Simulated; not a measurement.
**PrSi3: a trial structure relaxed**

The task: take a trial cell of PrSi3 to zero force and stress.

Computed with an electronic-structure code (DFT PBE, scalar-relativistic, plane waves, PAW; 4f electrons in the core of a trivalent norm-conserving potential, unless a step's input says otherwise).

### Step 1. Starting point

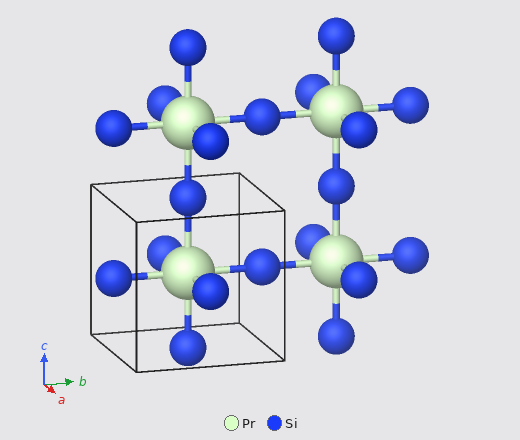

Start, viewed slightly off an axis; praseodymium light green, silicon blue. 1×2×2 cells are drawn. Atoms on the faces are drawn again on the opposite ones.

Structure file:

```xyz
4
Lattice="4.2717 0.0000 0.0000 0.0000 4.2717 0.0000 0.0000 0.0000 4.2717" Properties=species:S:1:pos:R:3 pbc="T T T"
Pr    2.1358    2.1358    2.1358
Si    0.0000    2.1358    2.1358
Si    2.1358    0.0000    2.1358
Si    2.1358    2.1358    0.0000
```

A structure generator made this guess: random cell by space group and Wyckoff sites (Pm-3m, No. 221). Its size is a rough estimate.

### Step 2. Probe: one point on a coarse mesh

Contents of input.yaml:

```yaml
crystal:
  lattice:
    - [4.27165287, 0.0, 0.0]
    - [0.0, 4.27165287, 0.0]
    - [0.0, 0.0, 4.27165287]
  atoms:
    - { symbol: Pr, position: [0.5, 0.5, 0.5] }
    - { symbol: Si, position: [0.0, 0.5, 0.5] }
    - { symbol: Si, position: [0.5, 0.0, 0.5] }
    - { symbol: Si, position: [0.5, 0.5, 0.0] }
basis:
  ecutwfc: 660
kpoints:
  mp_grid: { grid: [4, 4, 4] }
hamiltonian:
  xc: pbe
  pseudopotentials:
    kind: paw
    paw: { Pr: "pseudopotentials/pbe/nc/lanthanide_3plus/Pr.nc.paw" }
scf:
  occupations: { method: gaussian, width: 0.1 }
  lower_state_search: "off"
output:
  forces: true
  stress: true
  eigenvalues: true
```

The run is started by

```
dft run input.yaml --threads 1 --pin off --max-ram 2560MiB --backend cpu --events-out ev --progress --plain --runs-dir out
```

Output:

```text
[... 34 lines left out ...]
SCF 1 converged in 8 iterations: F = -2893.109615 eV  dr2 = 1.12e-8
SCF converged after 8 iterations
Free energy (F): -2893.109615 eV
Harris-Foulkes:  -2893.109615 eV  (|F-HF|=8.24e-10)
Internal energy: -2893.109615 eV  (E = F + TS)
E sigma→0 (E₀):  -2893.109615 eV
Entropy (-TS):   -0.000000 eV (-0.000 meV/atom)
Fermi energy:    9.872934 eV
--- Per-component energies (eV) ---
  E_band       = -28.796144
  E_kinetic    = 403.090550
  E_local      = -856.723110  (includes V_loc(G=0)·N_el)
  E_nonlocal   = 150.172905
  E_hartree    = 309.389098
  E_xc         = -416.314872
  E_vxc        = -337.644326  (∫ρ·V_xc dr)
  E_paw        = -1537.583912  (= ΣΔE_a)
  E_vpaw       = -6.472858  (= ΣTr[D̂ρ^β])
  E_aug_tail   = 0.000005  (compensation charges beyond the density's cutoff)
  E_ewald      = -945.140278
  E_smearing   = -0.000000  (= −TS)
  E_closure    = 0.000000  (closes the sum)
  Σ components = -2893.109615   (vs F -2893.109615, Δ=0.00e0)
--- Forces (eV/Å), atoms counted from 1 ---
  atom   1  Pr     0.00000000    -0.00000000     0.00000000
  atom   2  Si     0.00000000     0.00000000    -0.00000000
  atom   3  Si    -0.00000000     0.00000000    -0.00000000
  atom   4  Si    -0.00000000    -0.00000000    -0.00000000
  max |Σ_I F_I| component: 1.75e-29 eV/Å
--- Stress (GPa, compression-positive) ---
       68.177872       0.000000       0.000000
        0.000000      68.177872       0.000000
        0.000000      -0.000000      68.177872
  P = ⅓ Tr σ = 68.1779 GPa (681.779 kbar)
--- Band table (eV; the first three rows and the last of 10) ---
  k-point 0: bands = ["-26.3296", "-9.6065", "-9.6065", "-9.6065", "0.4841", "2.0063", "2.0063", "9.0627", "9.0627", "9.0627", "9.5155", "9.5155", "9.5155", "11.5846", "11.5846", "11.5846"]
  k-point 1: bands = ["-26.3121", "-9.8885", "-9.5929", "-9.5929", "0.9632", "2.1203", "2.9245", "7.2897", "7.2897", "8.4177", "9.1524", "10.3287", "10.4177", "10.4177", "13.2058", "13.8343"]
  k-point 2: bands = ["-26.2946", "-10.1464", "-9.5793", "-9.5793", "1.2862", "2.2435", "4.6429", "6.5312", "6.5312", "7.2647", "9.2470", "9.5187", "10.5852", "10.5852", "10.6650", "15.9106"]
  k-point 9: bands = ["-26.2249", "-10.0689", "-10.0689", "-10.0689", "4.3133", "4.3133", "4.3133", "6.4904", "6.4904", "6.4904", "6.9929", "6.9929", "9.5237", "11.5560", "15.4604", "15.4604"]
```

Wall time 2.1 s (1 thread of Intel Xeon at 2.70GHz, shared host); peak memory 0.34 GiB.

Read-out: pressure 68.2 GPa, largest force 0.00 eV/Å, gap on this mesh none (metal). A guess like this is first relaxed loosely on the coarse mesh.

### Step 3. Coarse relaxation

input.yaml: that of step 2 with these lines changed.

```diff
@@ -26 +26,6 @@
   eigenvalues: true
+relax:
+  adjacent_minimum: "off"
+  f_tol: 0.04
+  max_steps: 70
+  cell: { stress_tol: 0.4 }
```

The run is started by

```
dft run input.yaml --threads 1 --pin off --max-ram 2560MiB --backend cpu --events-out ev --progress --plain --runs-dir out
```

Output:

```text
Warning: RAYON_NUM_THREADS=1 ignored (pool sized by the plan → 1); use --threads N
Pr: read from a norm-conserving record beside PAW files; such a site has no one-centre terms, and under a hybrid no exact exchange with its core (scaled_semilocal), whatever hamiltonian.pseudopotentials.frozen_core_exchange says
Engine: dft, x86_64-unknown-linux-gnu
Pseudopotentials: kind: paw
Pseudopotential: Pr, nc, valence charge 11, recommended cutoff 653.07327 eV (normal), <dir>
Pseudopotential: Si, paw, valence charge 4, recommended cutoff 420 eV (normal), Si.paw
Functional definition: PBE
  parameter kappa = 0.804
  parameter beta = 0.06672455060314922
  exchange = pbe_x(kappa = kappa, mu = beta*pi^2/3)
  correlation = pbe_c(beta = beta)
Crystal: 4 atoms, lattice volume = 77.945 Å³
Basis set: ecut = 660 eV, 2969 PW (Γ), exchange–correlation on 72×72×72 points (8 copies of the dense FFT grid, shifted against one another)
Bands: 16, of which v1, the nominal top of the filled ones, is band 12 counted from 1 (11 counted from 0)
Symmetry: 48 space group operations
Space group: Pm-3m (ITA 221), of the structure as read, at distance tolerance 4.3e-5 Å
k-points: 10 of 64
Non-local potential: Pr, projectors of the file, l = 0: 2, l = 1: 2, l = 2: 2, l = 3: 1
Non-local potential: Si, projectors of the file, l = 0: 2, l = 1: 2, l = 2: 2
PAW form: soft (Blöchl's): semilocal exchange-correlation on the pseudo side does not see the compensation charge
PAW one-centre angular grid: Si, 110 points (default); XC on 64 Gauss nodes
Initial density: superposition of atomic densities (chi_scale 0.1, normalization cell, long waves kept (reshape's long-wave potential 0.00 eV rms))
Initial wavefunctions: pseudopotential atomic-orbital guess
Functional: x = pbe(κ = 0.804, μ = 0.2195149727645171), c = pbe(β = 0.06672455060314922)
SCF iter   1: F=—  HF=-2897.615523 eV  |F-HF|=—  |Δ(HF+E_count)|=         —  Δρ=8.58e-2  dr2=1.40e1  ethr=3.10e-3  ⟨swp⟩=6.2  Hψ=1021  notcnv=0
preconditioner: auto → Kerker (q_TF=auto, 2.226 Å⁻¹)  [metal: Δε(μ)=0.102 eV  Ē_g=7.281 eV  σ=0.100 eV  W_gap=0.45  n_scr=18 (ndim 8)  ℏωp=16.3 eV  f_vac=0.000  D(μ)=3.98/eV (n_scr^D=32)]
SCF iter   2: F=—  HF=-2894.435055 eV  |F-HF|=—  |Δ(HF+E_count)|=    3.18e0  Δρ=4.45e-2  dr2=3.99e0  ethr=3.10e-3  ⟨swp⟩=3.4  Hψ=424  notcnv=0  defer=2
preconditioner: auto → Resta (q_TF=auto, 2.226 Å⁻¹)  ε∞=6.4  [insulator: Δε(μ)=0.146 eV  Ē_g=6.986 eV  σ=0.100 eV  W_gap=0.56  n_scr=18 (ndim 8)  ℏωp=16.3 eV  f_vac=0.000  D(μ)=2.02/eV (n_scr^D=18)  ε∞_Penn≈6.4]
SCF iter   3: F=—  HF=-2893.136871 eV  |F-HF|=—  |Δ(HF+E_count)|=    1.30e0  Δρ=8.10e-3  dr2=1.75e-1  ethr=3.10e-3  ⟨swp⟩=3.6  Hψ=387  notcnv=0  defer=2
SCF iter   4: F=—  HF=-2893.100099 eV  |F-HF|=—  |Δ(HF+E_count)|=   3.68e-2  Δρ=2.81e-3  dr2=1.22e-2  ethr=7.61e-4  ⟨swp⟩=3.3  Hψ=330  notcnv=0  defer=1
SCF iter   5: F=—  HF=-2893.108156 eV  |F-HF|=—  |Δ(HF+E_count)|=   8.06e-3  Δρ=5.45e-4  dr2=3.57e-4  ethr=5.32e-5  ⟨swp⟩=2.1  Hψ=238  notcnv=0  defer=1
SCF iter   6: F=—  HF=-2893.109556 eV  |F-HF|=—  |Δ(HF+E_count)|=   1.40e-3  Δρ=1.25e-4  dr2=1.76e-5  ethr=1.55e-6  ⟨swp⟩=2.6  Hψ=278  notcnv=0  defer=1
SCF iter   7: F=—  HF=-2893.109615 eV  |F-HF|=—  |Δ(HF+E_count)|=   5.86e-5  Δρ=1.72e-5  dr2=1.82e-7  ethr=7.65e-8  ⟨swp⟩=2.4  Hψ=245  notcnv=0  defer=1
SCF iter   8: F=-2893.109615 eV  HF=-2893.109615 eV  |F-HF|=1.75e-9  |Δ(HF+E_count)|=   7.12e-7  Δρ=3.14e-6  dr2=1.30e-8  ethr=4.35e-10  ⟨swp⟩=8.5  Hψ=960  notcnv=0
SCF 1 converged in 8 iterations: F = -2893.109615 eV  dr2 = 1.30e-8
relax step   1: F+E_penalty+E_count = -2893.10961532 eV  Δ(F+E_penalty+E_count) = +0.000e0 eV  max|allowed force component| = 1.905e-28 eV/Å  Δτ_max = 0.0000 Å  P = +68.178 GPa  Ω = 77.945 Å³  (8 SCF iters, dr2 threshold 1.00e-7 eV, accepted)
Crystal: 4 atoms, lattice volume = 89.909 Å³
Basis set: ecut = 660 eV, 3431 PW (Γ), exchange–correlation on 72×72×72 points (8 copies of the dense FFT grid, shifted against one another)
Initial density: handed on by an earlier stage of this run
Initial wavefunctions: those handed on with the density
iter 1 solved again at ethr=2.30e-3 eV; its pass at ethr=3.10e-3 eV (dr2=5.30e-1 eV) is discarded
SCF iter   1: F=—  HF=-2897.180072 eV  |F-HF|=—  |Δ(HF+E_count)|=         —  Δρ=1.60e-2  dr2=5.28e-1  ethr=2.30e-3  ⟨swp⟩=1.0  Hψ=1214  notcnv=0
preconditioner: auto → LDOS  [metal: Δε(μ)=0.070 eV  Ē_g=6.082 eV  σ=0.100 eV  W_gap=0.38  n_scr=18 (ndim 8)  ℏωp=15.2 eV  f_vac=0.059  D(μ)=4.57/eV (n_scr^D=32)  β→1.0]
SCF iter   2: F=—  HF=-2897.020404 eV  |F-HF|=—  |Δ(HF+E_count)|=   1.60e-1  Δρ=6.88e-3  dr2=4.03e-2  ethr=2.30e-3  ⟨swp⟩=2.0  Hψ=276  notcnv=0
SCF iter   3: F=—  HF=-2897.029340 eV  |F-HF|=—  |Δ(HF+E_count)|=   8.94e-3  Δρ=1.18e-3  dr2=1.97e-3  ethr=1.75e-4  ⟨swp⟩=2.4  Hψ=336  notcnv=0
SCF iter   4: F=—  HF=-2897.029846 eV  |F-HF|=—  |Δ(HF+E_count)|=   5.06e-4  Δρ=1.89e-4  dr2=8.21e-5  ethr=8.58e-6  ⟨swp⟩=2.3  Hψ=268  notcnv=0
SCF iter   5: F=—  HF=-2897.029866 eV  |F-HF|=—  |Δ(HF+E_count)|=   2.05e-5  Δρ=3.21e-5  dr2=1.39e-6  ethr=3.57e-7  ⟨swp⟩=2.0  Hψ=231  notcnv=0
SCF iter   6: F=-2897.029866 eV  HF=-2897.029866 eV  |F-HF|=3.25e-8  |Δ(HF+E_count)|=   1.28e-8  Δρ=6.10e-6  dr2=4.71e-8  ethr=1.74e-9  ⟨swp⟩=7.1  Hψ=912  notcnv=0
SCF 2 converged in 6 iterations: F = -2897.029866 eV  dr2 = 4.71e-8
relax step   2: F+E_penalty+E_count = -2897.02986632 eV  Δ(F+E_penalty+E_count) = -3.920e0 eV  max|allowed force component| = 1.578e-29 eV/Å  Δτ_max = 0.0000 Å  P = +40.002 GPa  Ω = 89.909 Å³  energy of the carried Pulay correction = -1.525e-4 eV  (6 SCF iters, dr2 threshold 4.00e-7 eV, accepted)
Crystal: 4 atoms, lattice volume = 103.039 Å³
Basis set: ecut = 660 eV, 3911 PW (Γ), exchange–correlation on 72×72×72 points (8 copies of the dense FFT grid, shifted against one another)
iter 1 solved again at ethr=2.28e-3 eV; its pass at ethr=3.10e-3 eV (dr2=5.25e-1 eV) is discarded
SCF iter   1: F=—  HF=-2899.852243 eV  |F-HF|=—  |Δ(HF+E_count)|=         —  Δρ=1.40e-2  dr2=5.23e-1  ethr=2.28e-3  ⟨swp⟩=1.0  Hψ=1188  notcnv=0
preconditioner: auto → LDOS  [metal: Δε(μ)=0.078 eV  Ē_g=5.562 eV  σ=0.100 eV  W_gap=0.37  n_scr=18 (ndim 8)  ℏωp=14.2 eV  f_vac=0.073  D(μ)=5.22/eV (n_scr^D=56)  β→1.0]
SCF iter   2: F=—  HF=-2899.707689 eV  |F-HF|=—  |Δ(HF+E_count)|=   1.45e-1  Δρ=6.07e-3  dr2=3.52e-2  ethr=2.27e-3  ⟨swp⟩=2.1  Hψ=275  notcnv=0
SCF iter   3: F=—  HF=-2899.713686 eV  |F-HF|=—  |Δ(HF+E_count)|=   6.00e-3  Δρ=1.06e-3  dr2=1.96e-3  ethr=1.53e-4  ⟨swp⟩=2.4  Hψ=302  notcnv=0
SCF iter   4: F=—  HF=-2899.713833 eV  |F-HF|=—  |Δ(HF+E_count)|=   1.47e-4  Δρ=1.93e-4  dr2=1.05e-4  ethr=8.53e-6  ⟨swp⟩=2.6  Hψ=267  notcnv=0
SCF iter   5: F=—  HF=-2899.713813 eV  |F-HF|=—  |Δ(HF+E_count)|=   1.96e-5  Δρ=6.50e-5  dr2=6.83e-6  ethr=4.58e-7  ⟨swp⟩=2.3  Hψ=220  notcnv=0
SCF iter   6: F=-2899.713812 eV  HF=-2899.713813 eV  |F-HF|=1.04e-7  |Δ(HF+E_count)|=   6.25e-7  Δρ=1.01e-5  dr2=1.54e-7  ethr=1.74e-9  ⟨swp⟩=5.4  Hψ=957  notcnv=0
SCF 3 converged in 6 iterations: F = -2899.713812 eV  dr2 = 1.54e-7
relax step   3: F+E_penalty+E_count = -2899.71381246 eV  Δ(F+E_penalty+E_count) = -2.684e0 eV  max|allowed force component| = 1.307e-30 eV/Å  Δτ_max = 0.0000 Å  P = +25.732 GPa  Ω = 103.039 Å³  energy of the carried Pulay correction = -2.969e-4 eV  (6 SCF iters, dr2 threshold 4.00e-7 eV, accepted)
[... from here on, the SCF cycles and remarks between the steps are left out ...]
relax step   4: F+E_penalty+E_count = -2901.45990630 eV  Δ(F+E_penalty+E_count) = -1.746e0 eV  max|allowed force component| = 1.502e-30 eV/Å  Δτ_max = 0.0000 Å  P = +14.289 GPa  Ω = 117.389 Å³  energy of the carried Pulay correction = -4.329e-4 eV  (6 SCF iters, dr2 threshold 4.00e-7 eV, accepted)
relax step   5: F+E_penalty+E_count = -2902.46375937 eV  Δ(F+E_penalty+E_count) = -1.004e0 eV  max|allowed force component| = 1.732e-29 eV/Å  Δτ_max = 0.0000 Å  P = +6.927 GPa  Ω = 133.012 Å³  energy of the carried Pulay correction = -5.607e-4 eV  (6 SCF iters, dr2 threshold 4.00e-7 eV, accepted)
relax step   6: F+E_penalty+E_count = -2902.95778932 eV  Δ(F+E_penalty+E_count) = -4.940e-1 eV  max|allowed force component| = 4.007e-29 eV/Å  Δτ_max = 0.0000 Å  P = +2.665 GPa  Ω = 150.417 Å³  energy of the carried Pulay correction = -6.833e-4 eV  (6 SCF iters, dr2 threshold 4.00e-7 eV, accepted)
relax step   7: F+E_penalty+E_count = -2903.07717130 eV  Δ(F+E_penalty+E_count) = -1.194e-1 eV  max|allowed force component| = 4.775e-30 eV/Å  Δτ_max = 0.0000 Å  P = -0.467 GPa  Ω = 169.277 Å³  energy of the carried Pulay correction = -7.979e-4 eV  (7 SCF iters, dr2 threshold 4.00e-7 eV, accepted)
relax step   8: F+E_penalty+E_count = -2903.08190646 eV  Δ(F+E_penalty+E_count) = -4.735e-3 eV  max|allowed force component| = 7.899e-30 eV/Å  Δτ_max = 0.0000 Å  P = -0.017 GPa  Ω = 166.173 Å³  energy of the carried Pulay correction = -7.801e-4 eV  (5 SCF iters, dr2 threshold 4.00e-7 eV, accepted)
relax step   9: F+E_penalty+E_count = -2903.36772120 eV  Δ(F+E_penalty+E_count) = -2.858e-1 eV  max|allowed force component| = 9.844e-30 eV/Å  Δτ_max = 0.0000 Å  P = +1.613 GPa  Ω = 166.173 Å³  stress off target by 1.61e0 GPa  SCF on the basis re-selected at this cell (its energy is not comparable with the rows above)  (6 SCF iters)
relax step  10: F+E_penalty+E_count = -2903.43781160 eV  Δ(F+E_penalty+E_count) = -7.009e-2 eV  max|allowed force component| = 2.334e-30 eV/Å  Δτ_max = 0.0000 Å  P = +0.447 GPa  Ω = 177.223 Å³  energy of the carried Pulay correction = -1.002e-4 eV  (6 SCF iters, dr2 threshold 4.00e-7 eV, accepted)
relax step  11: F+E_penalty+E_count = -2903.44423121 eV  Δ(F+E_penalty+E_count) = -6.420e-3 eV  max|allowed force component| = 2.424e-30 eV/Å  Δτ_max = 0.0000 Å  P = -0.041 GPa  Ω = 182.469 Å³  energy of the carried Pulay correction = -1.607e-4 eV  (6 SCF iters, dr2 threshold 4.00e-7 eV, accepted)
iter 1 solved again at ethr=1.18e-7 eV; its pass at ethr=3.10e-3 eV (dr2=2.71e-5 eV) is discarded
SCF iter   1: F=—  HF=-2903.444255 eV  |F-HF|=—  |Δ(HF+E_count)|=         —  Δρ=1.17e-5  dr2=3.48e-8  ethr=1.18e-7  ⟨swp⟩=3.4  Hψ=1445  notcnv=0
preconditioner: auto → LDOS  [metal: Δε(μ)=0.074 eV  Ē_g=4.138 eV  σ=0.100 eV  W_gap=0.37  n_scr=26 (ndim 8)  ℏωp=10.6 eV  f_vac=0.115  D(μ)=8.53/eV (n_scr^D=80)  β→1.0]
SCF iter   2: F=—  HF=-2903.444321 eV  |F-HF|=—  |Δ(HF+E_count)|=   6.66e-5  Δρ=1.81e-6  dr2=5.56e-9  ethr=1.52e-10  ⟨swp⟩=2.2  Hψ=282  notcnv=0
SCF iter   3: F=-2903.444321 eV  HF=-2903.444321 eV  |F-HF|=2.82e-10  |Δ(HF+E_count)|=   1.93e-9  Δρ=6.40e-7  dr2=9.32e-10  ethr=1.11e-11  ⟨swp⟩=6.2  Hψ=717  notcnv=0
SCF 12 converged in 3 iterations: F = -2903.444321 eV  dr2 = 9.32e-10
relax step  12: F+E_penalty+E_count = -2903.44432143 eV  Δ(F+E_penalty+E_count) = -9.023e-5 eV  max|allowed force component| = 1.504e-30 eV/Å  Δτ_max = 0.0000 Å  P = -0.041 GPa  Ω = 182.469 Å³  stress off target by 4.06e-2 GPa  SCF on the basis re-selected at this cell (its energy is not comparable with the rows above)  (3 SCF iters)
basis re-selected at this cell: Δ(F+E_penalty+E_count) = -9.023e-5 eV, ΔP = +0.000 GPa vs the last step (what re-selecting the basis moved, of the pressure what is left beyond the Pulay correction that the steps carried, after the strain that the cell walked since its last selection, with what the two solves' SCF thresholds leave and, on support functions, any second-order correction that the steps lacked; it is no measure of the basis error at this ecutwfc). This SCF's stress stands 4.06e-2 GPa from its target on what of the cell is left free (relax.cell.stress_tol is 4.00e-1 GPa) and its largest allowed force component is 1.50e-30 eV/Å (relax.f_tol is 4.00e-2 eV/Å): within both
SCF converged after 3 iterations
Free energy (F): -2903.444321 eV
Harris-Foulkes:  -2903.444321 eV  (|F-HF|=2.82e-10)
Internal energy: -2903.401687 eV  (E = F + TS)
E sigma→0 (E₀):  -2903.423004 eV
Entropy (-TS):   -0.042634 eV (-10.659 meV/atom)
Fermi energy:    1.521905 eV
--- Per-component energies (eV) ---
  E_band       = -178.434129
  E_kinetic    = 342.318187
  E_local      = -1143.527503  (includes V_loc(G=0)·N_el)
  E_nonlocal   = 141.438518
  E_hartree    = 394.985285
  E_xc         = -391.352649
  E_vxc        = -303.983291  (∫ρ·V_xc dr)
  E_paw        = -1535.456558  (= ΣΔE_a)
  E_vpaw       = -4.651049  (= ΣTr[D̂ρ^β])
  E_aug_tail   = 0.000005  (compensation charges beyond the density's cutoff)
  E_ewald      = -711.806972
  E_smearing   = -0.042634  (= −TS)
  E_closure    = 0.000000  (closes the sum)
  Σ components = -2903.444321   (vs F -2903.444321, Δ=0.00e0)
--- Forces (eV/Å), atoms counted from 1 ---
  atom   1  Pr     0.00000000     0.00000000     0.00000000
  atom   2  Si     0.00000000     0.00000000     0.00000000
  atom   3  Si    -0.00000000     0.00000000     0.00000000
  atom   4  Si     0.00000000     0.00000000    -0.00000000
  max |Σ_I F_I| component: 2.43e-30 eV/Å
--- Stress (GPa, compression-positive) ---
       -0.040605       0.000000       0.000000
        0.000000      -0.040605      -0.000000
        0.000000      -0.000000      -0.040605
  P = ⅓ Tr σ = -0.0406 GPa (-0.406 kbar)
--- Band table (eV; the first three rows and the last of 10) ---
  k-point 0: bands = ["-33.2127", "-15.4147", "-15.4147", "-15.4147", "-5.6072", "-4.5700", "-4.5700", "1.3460", "1.3460", "1.3460", "2.8846", "2.8846", "2.8846", "3.5841", "3.5841", "3.5841"]
  k-point 1: bands = ["-33.2124", "-15.4360", "-15.4142", "-15.4142", "-5.4323", "-4.5564", "-4.4211", "0.8949", "1.3508", "1.3508", "2.1731", "2.1731", "2.5787", "2.6439", "3.6176", "3.7108"]
  k-point 2: bands = ["-33.2122", "-15.4570", "-15.4136", "-15.4136", "-5.2788", "-4.5425", "-4.1897", "0.3187", "1.3504", "1.3504", "1.8271", "1.8271", "1.8330", "2.4378", "3.6522", "3.7301"]
  k-point 9: bands = ["-33.2112", "-15.4544", "-15.4544", "-15.4544", "-4.0767", "-4.0767", "-4.0767", "-0.3036", "0.1479", "0.1479", "0.1479", "0.6115", "0.6115", "4.1592", "4.1592", "4.1592"]
--- Relaxed structure (10 steps of the walk, 10 accepted, 2 SCFs on fresh bases) ---
  F+E_penalty+E_count = -2903.44432143 eV   max|allowed force component| = 1.504e-30 eV/Å   (the final SCF, on the basis selected at the relaxed cell)
  cell:  # Å, volume = 182.4694 Å³
    - [5.671918566794899, 3.819761056368015e-33, -8.987673073807117e-34]
    - [3.0493890786131194e-33, 5.671918566794898, 1.925929944387236e-34]
    - [-1.1555579666323436e-33, 1.925929944387236e-34, 5.671918566794898]
  atoms:
    - { symbol: Pr, position: [0.5, 0.5, 0.5] }
    - { symbol: Si, position: [-5.053422047689908e-34, 0.5, 0.5] }
    - { symbol: Si, position: [0.5, -1.3150168897336996e-34, 0.5] }
    - { symbol: Si, position: [0.5, 0.5, 1.6907360010852158e-35] }
```

It took 37 s on 1 thread of Intel Xeon at 2.70GHz, shared host; peak memory 0.45 GiB.

Step by step:

```
step  energy from step 1 (eV/cell)  largest force component (eV/Å)  pressure (GPa)  volume (Å³)
   1                        0.0000                          0.0000           68.18        77.94
   2                       -3.9203                          0.0000           40.00        89.91
   3                       -6.6042                          0.0000           25.73       103.04
   4                       -8.3503                          0.0000           14.29       117.39
   5                       -9.3541                          0.0000            6.93       133.01
   6                       -9.8482                          0.0000            2.66       150.42
   7                       -9.9676                          0.0000           -0.47       169.28
   8                       -9.9723                          0.0000           -0.02       166.17
   9                      -10.2581                          0.0000            1.61       166.17
  10                      -10.3282                          0.0000            0.45       177.22
  11                      -10.3346                          0.0000           -0.04       182.47
  12                      -10.3347                          0.0000           -0.04       182.47
```

Step 1 is the start. Steps 9, 12 each repeat the geometry before them on a plane-wave basis chosen anew, so the energy can jump there without any move.

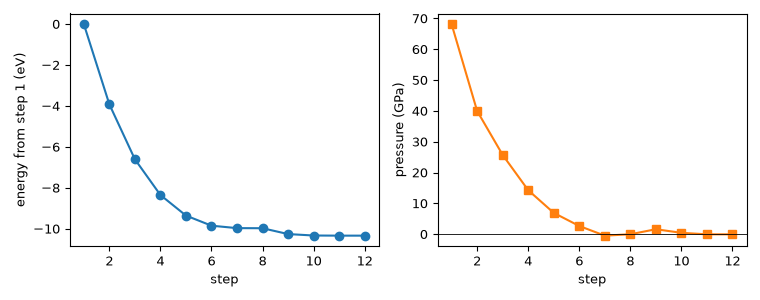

Energy and pressure along the relaxation.

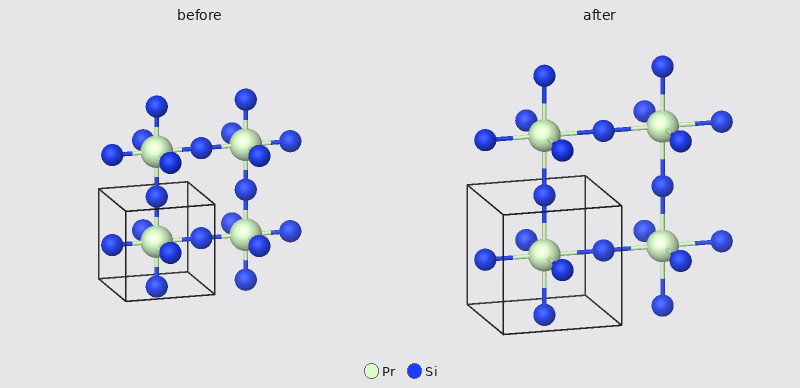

Before and after, at one scale.

|  | before | after | change |
| --- | --- | --- | --- |
| a (Å) | 4.272 | 5.672 | +32.8 % |
| b (Å) | 4.272 | 5.672 | +32.8 % |
| c (Å) | 4.272 | 5.672 | +32.8 % |
| volume (Å³/atom) | 19.49 | 45.62 | +134.1 % |
| shortest distance (Å) | 2.136 | 2.836 | +32.8 % |
| space group (0.01 Å) | Pm-3m | Pm-3m | same |

The run keeps the 48 symmetry operations of the start, so it could not have lowered the symmetry.

[end of part 1 of 2]
